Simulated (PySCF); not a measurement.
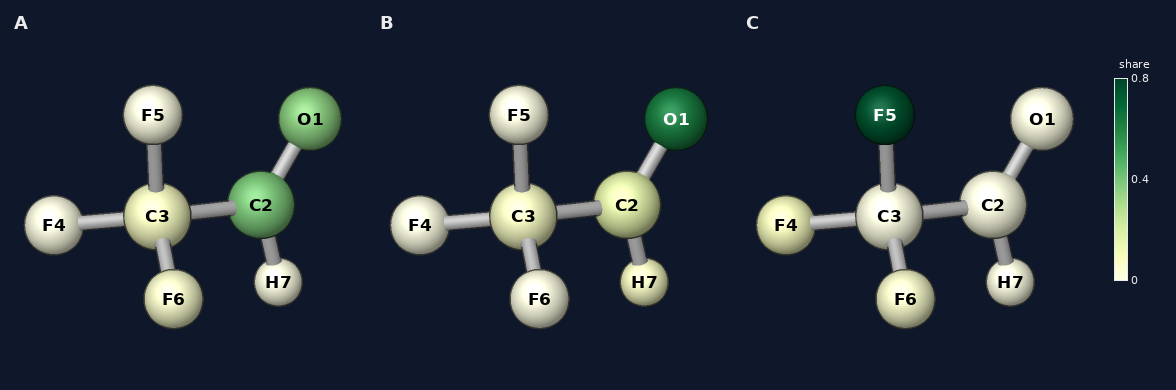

Each panel colours the atoms by their Löwdin share in one orbital (up to four of the largest shares; other atoms are shown as zero). Geometry: a distorted geometry made from a computed GFN2-xTB structure, not a minimum. Computed with PBE0/def2-SVPD (PySCF 2.14.0).

The panels show the HOMO−2, HOMO, LUMO, in some order. Which is which?

A: LUMO, −2.79 eV; C2 0.39, O1 0.36, C3 0.08, F6 0.06
B: HOMO, −9.07 eV; O1 0.63, C2 0.15, C3 0.08, H7 0.07
C: HOMO−2, −12.03 eV; F5 0.76, F4 0.09, F6 0.06

The TDDFT PBE0/def2-SVPD run behind this (7 atoms in its input) took 6.6 s (wall time) on one thread (processor not recorded).
